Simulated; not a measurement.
A series of calculations on Si2H7Br

### Relaxation

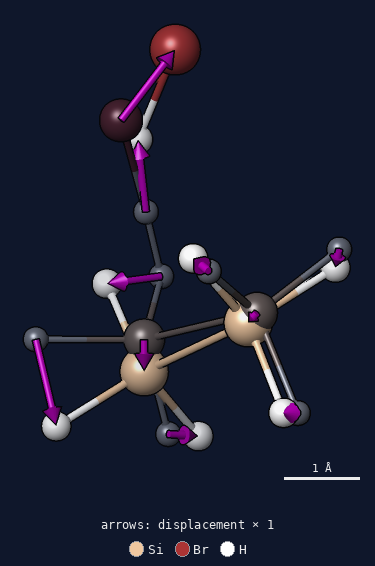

This is a relaxation of Si$_{2}$H$_{7}$Br (started from a transition state, displaced along its imaginary mode). The starting structure is drawn faded, the final one solid; purple arrows show the displacements, at their true length. The two geometries are superimposed by the best rigid fit.

A ball-and-stick model, seen from a free direction.

Computed with RKS PBE0-D4/def2-TZVP. Set-up: force threshold 0.005 eV/Å; at most 200 steps.

### What did the optimiser do to the structure, and how much energy did it gain?

The atom that moves furthest after the best rigid fit is the Br atom (1.23 Å). By element the largest moves are Br 1.23 Å, H 1.22 Å, Si 0.44 Å. Among the contacts that change: Br–Si 2.999 → 4.360 Å, H–Si 1.846 → 3.148 Å, H–H 1.040 → 2.025 Å, Br–Si 3.448 → 4.112 Å. Among the angles between lasting bonds that change: H–Si–H 93.3° → 107.5°, H–Si–Si 119.1° → 110.8°, Si–Si–H 115.1° → 111.0°. Among other motions, groups turn about Si–Si by about 45°. The energy falls by 0.941 eV in 29 accepted moves (31 points after the start). The largest force component goes from 1.7 to 0.00015 eV/Å. The line search rejected the trial steps at points 14, 25 of the run, counted from 0. The forces were under the threshold at step 19 (counted from 0), but the run went on from there.

### Relaxation

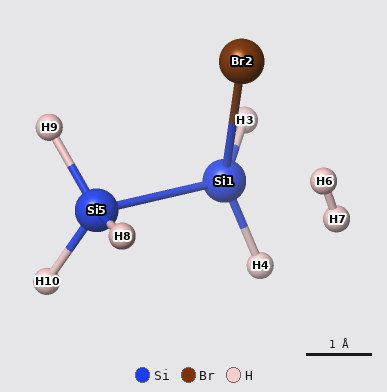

Si$_{2}$H$_{7}$Br (started from a transition state, displaced along its imaginary mode), before the relaxation. The picture is a ball-and-stick view, seen at a tilt.

Theory: RKS PBE0-D4/def2-TZVP.

The input:
```yaml
crystal:
  periodic: [false, false, false]
  atoms:
    - {symbol: Si, position_ang: [0.155850, -0.830172, 0.079946]}
    - {symbol: Br, position_ang: [1.905357, 0.341634, -1.215486]}
    - {symbol: H, position_ang: [0.467725, -2.068025, -0.651772]}
    - {symbol: H, position_ang: [-0.283278, -1.371904, 1.433515]}
    - {symbol: Si, position_ang: [-1.204288, 0.947904, -0.459304]}
    - {symbol: H, position_ang: [1.763547, -0.338226, 0.972360]}
    - {symbol: H, position_ang: [1.508441, -0.622677, 1.546761]}
    - {symbol: H, position_ang: [-0.589300, 2.126781, 0.201822]}
    - {symbol: H, position_ang: [-1.125142, 1.040617, -1.931420]}
    - {symbol: H, position_ang: [-2.598913, 0.774068, 0.023578]}
basis:
  gaussian: {orbitals: def2-TZVP}
hamiltonian: {xc: pbe0, dispersion: d4}
relax: {f_tol: 0.005, max_steps: 200}
```

Command:
```bash
dft run in.yaml --threads 4 --pin off --events-out ev --progress --plain --max-ram 9574MiB
```

Question: What does the optimiser find from here?

Answer: H7 moves most after the best rigid fit: 1.56 Å. By element the largest moves are H 1.56 Å, Br 1.08 Å, Si 0.70 Å. Among the contacts that change: Si1–H7 2.006 → 3.875 Å, Si1–H6 1.903 → 3.521 Å, Br2–H6 2.295 → 3.306 Å, Si1–Br2 2.472 → 2.233 Å. Bond angles that change, for instance: Br2–Si1–H4 147.0° → 107.5°, Br2–Si1–Si5 85.9° → 108.2°, H3–Si1–Si5 131.2° → 112.1°. The energy falls by 43.0 kcal/mol in 33 accepted moves (37 points after the start). The largest force component goes from 2.9 to 0.0022 eV/Å. The line search rejected the trial steps at points 12, 13, 33, 36 of the run, counted from 0. The forces were under the threshold at step 17 (counted from 0), but the run went on from there.

The structure at the end:

```xyz
10

Si    0.0132   -1.1527   -0.5219
Br    2.0672   -0.7194   -1.2826
H    -0.6012   -2.1420   -1.4430
H     0.1545   -1.7662    0.8221
Si   -1.1833    0.8536   -0.4637
H     2.1047    0.4658    1.8031
H     1.7595    0.6253    2.4459
H    -0.4936    1.8168    0.4319
H    -1.2617    1.4157   -1.8367
H    -2.5593    0.6031    0.0449
```

After the run, drawn alike:

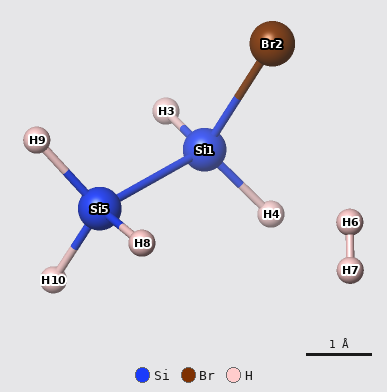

### Reaction

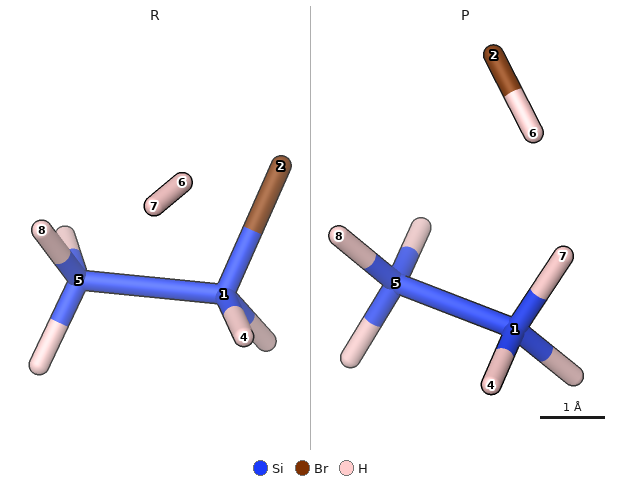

Reactant (R) and product (P) of one elementary step of Si2H7Br. A stick model, seen at a tilt.

Stationary points at PBE0-D4/def2-TZVP, single-point energies with CCSD(T)/CBS, wB97M-V, B97M-V, r2SCAN0-D4 (def2-TZVPP where no basis is named). The energies are electronic, without zero-point or thermal terms, and both ends are the minima reached downhill from the saddle, with any fragments still in contact. CCSD(T)/CBS stands for a frozen-core estimate: MP2 correlation extrapolated from def2-TZVPP and def2-QZVPP, CCSD(T) minus MP2 from the smaller set.

R:
```xyz
10

Si    0.0091   -1.1686   -0.4855
Br    2.0532   -0.7564   -1.2840
H    -0.6143   -2.1873   -1.3676
H     0.1676   -1.7391    0.8754
Si   -1.1903    0.8368   -0.4762
H     2.1252    0.5255    1.7623
H     1.7873    0.7046    2.4038
H    -0.4919    1.8288    0.3804
H    -1.2861    1.3552   -1.8652
H    -2.5597    0.6004    0.0565
```

P:
```xyz
10

Si   -0.2087   -1.1886    0.6043
Br    2.8833    1.5538   -0.7853
H    -0.6192   -2.4091   -0.1390
H    -0.6407   -1.3161    2.0213
Si   -1.1243    0.7296   -0.3750
H     2.4231    0.3547   -0.1695
H     1.2835   -1.1360    0.5927
H    -0.7004    1.9416    0.3725
H    -0.6885    0.8432   -1.7908
H    -2.6080    0.6270   -0.3311
```

**What is the transition state like, and how high is the barrier?**

Counted by bonded pieces, R holds H₂ + Si₂H₅Br and P holds HBr + Si₂H₆. From R over the saddle to P, bonds form: Si1–H7 (3.88 → 1.74 → 1.49 Å), Br2–H6 (3.31 → 1.98 → 1.42 Å). Bonds break: Si1–Br2 (2.23 → 2.74 → 4.36 Å), H6–H7 (0.75 → 0.86 → 2.03 Å). The saddle has one imaginary mode, 653i cm⁻¹. With CCSD(T)/CBS the barrier is 2.19 eV from R and 1.47 eV from P, and P lies 0.71 eV above R.

```tsv
level	barrier from R (eV)	barrier from P (eV)	P less R (eV)
CCSD(T)/CBS	2.19	1.47	0.71
wB97M-V	2.14	1.45	0.69
B97M-V	2.13	1.51	0.62
r2SCAN0-D4	2.08	1.36	0.72
```

Against CCSD(T)/CBS, wB97M-V comes closest on the barrier from R (−0.05 eV) and r2SCAN0-D4 misses most (−0.11 eV).

Saddle geometry:

```xyz
10

Si    0.1274   -0.8855    0.2497
Br    2.0796    0.4278   -1.1455
H     0.4672   -2.0545   -0.5823
H    -0.4469   -1.4628    1.5137
Si   -1.1552    0.9332   -0.4366
H     1.7681   -0.2497    0.6857
H     1.4118   -0.6115    1.3848
H    -0.5856    2.1368    0.2145
H    -1.1073    1.0221   -1.9126
H    -2.5592    0.7440    0.0284
```

The saddle point in the same view, with dashed sticks for the bonds that form or break:

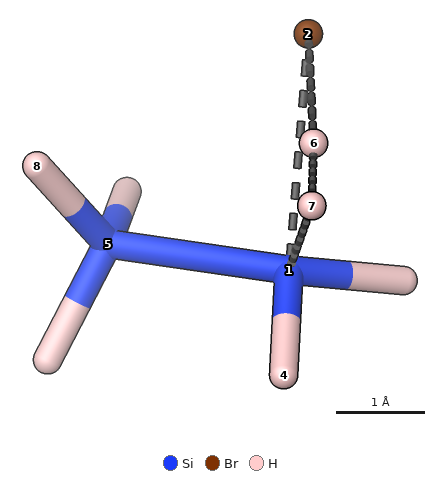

Limits of the set-up: the start holds two separate molecules, 3.1 Å apart at their closest, whose relative position is a soft coordinate.

Wall times with 10 atoms in the input, where recorded: r2SCAN0-D4/def2-TZVPP (3 runs), 4.6 to 6 s each; wB97M-V/def2-TZVPP (3 runs), 8 to 12 s each; B97M-V/def2-TZVPP (3 runs), 8.5 to 11 s each; PBE0-D4/def2-TZVP vibrational analysis (3 runs), 2 to 2.8 min each; PBE0-D4/def2-TZVP (2 runs), 1.9 to 2.4 min each. They ran on 4 threads of Arm Neoverse V1. The times give a sense of scale, and aren't a controlled comparison. The hosts were shared, so the times are rough. The program was a development build.
